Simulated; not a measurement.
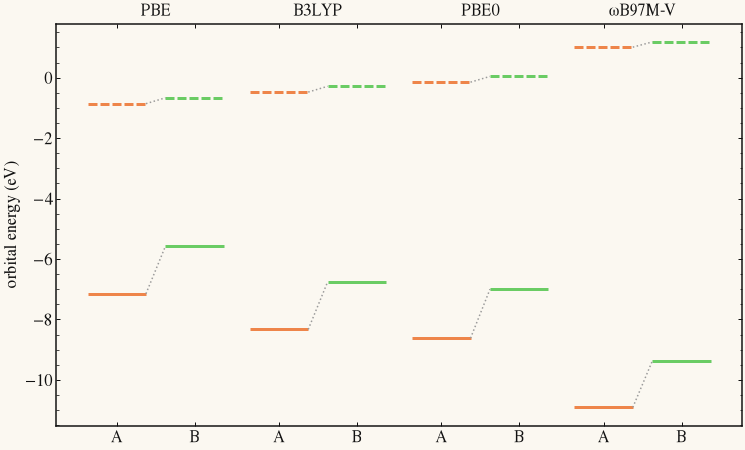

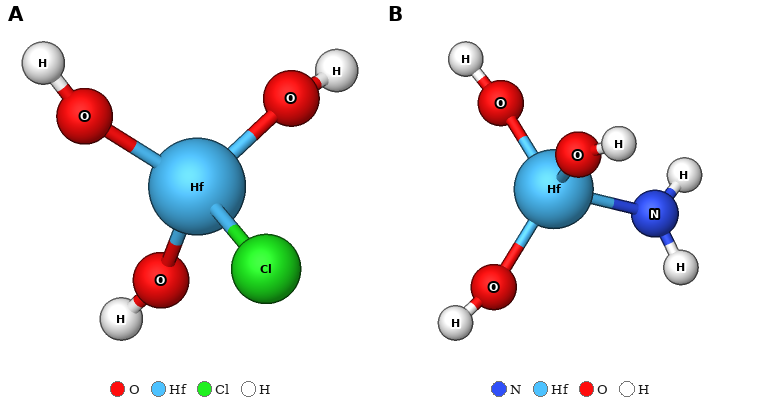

One change: A, HfH₃O₃Cl (SMILES [OH][Hf]([OH])([OH])[Cl]), becomes B, HfNH₅O₃ (SMILES [NH2][Hf]([OH])([OH])[OH]). Cl on Hf is replaced by NH₂. HOMO (solid) and LUMO (dashed) computed in def2-TZVPP at PBE0-D4/def2-TZVP geometries, both minima by their frequencies, gas phase. Empty levels above zero depend strongly on the basis.

Q: What does the change do to HOMO and LUMO?

A: PBE: the HOMO rises by 1.57 eV, the LUMO rises by 0.19 eV, and the separation goes from 6.29 to 4.91 eV. B3LYP: the HOMO rises by 1.58 eV, the LUMO rises by 0.19 eV, and the separation goes from 7.85 to 6.46 eV. PBE0: the HOMO rises by 1.62 eV, the LUMO rises by 0.19 eV, and the separation goes from 8.47 to 7.04 eV. ωB97M-V: the HOMO rises by 1.53 eV, the LUMO rises by 0.17 eV, and the separation goes from 11.92 to 10.56 eV.

Q: Do the functionals agree on the effect?

A: They agree on the direction for both levels; the HOMO shift lies between 1.53 and 1.62 eV and the LUMO shift between 0.17 and 0.19 eV, while the separations themselves differ by up to 5.6 eV between functionals.

Caveats: core potentials past krypton; spin-orbit coupling is left out, and with Hf it can shift these values.
